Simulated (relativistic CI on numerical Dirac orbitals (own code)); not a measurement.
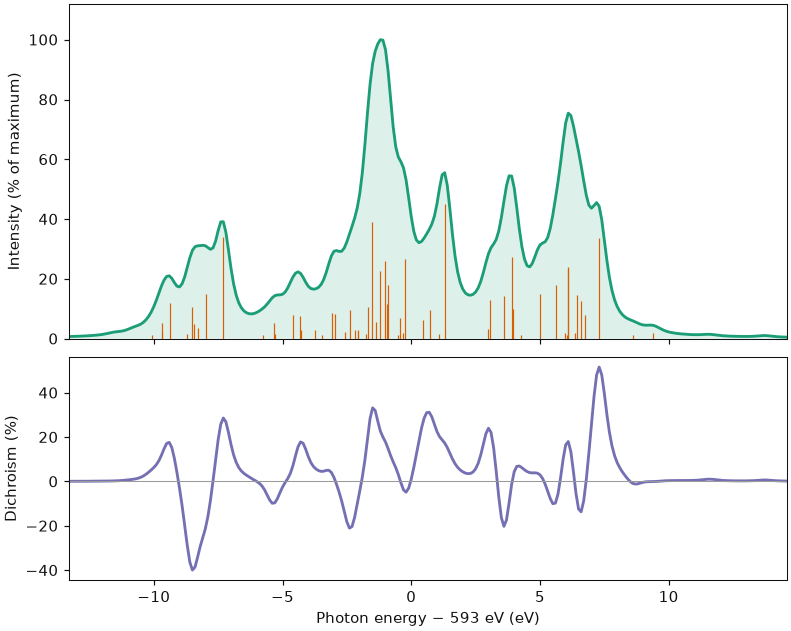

L₂,₃ X-ray absorption of Cr⁵⁺, [Ar] 3d, in a field of Oh symmetry with 10Dq = 42,800 cm⁻¹. Sticks are the strongest transitions, on a scale of their own. Multiplet model: relativistic Dirac–Coulomb–Breit theory, one configuration a step, Slater integrals scaled by 0.8, 300 K, Voigt broadening (Lorentzian 0.6 eV, Gaussian 0.3 eV full widths), computed with a radial Dirac CI code. Dichroism is for the ground state at zero temperature, magnetised by an exchange field of 10 meV on Sz.

> Give the peaks, the centroid and the ground-state spin.

The main maxima lie at 583.6 eV (21), 584.9 eV (31), 585.7 eV (39), 588.6 eV (22), 591.8 eV (100), 594.3 eV (56), 596.8 eV (54), 599.1 eV (75) and 600.2 eV (46), heights in % of the largest; the centroid is at 593.2 eV. The ground state has S = 0.50. The circular dichroism (Δm = −1 less Δm = +1) is largest at 600.3 eV, 52 % of the isotropic maximum. The magnetised ground state has ⟨Lz⟩ = 1.00 and ⟨Sz⟩ = −0.50.

Known limits: free-ion energies, so absolute edge positions are off by a few eV from solids.
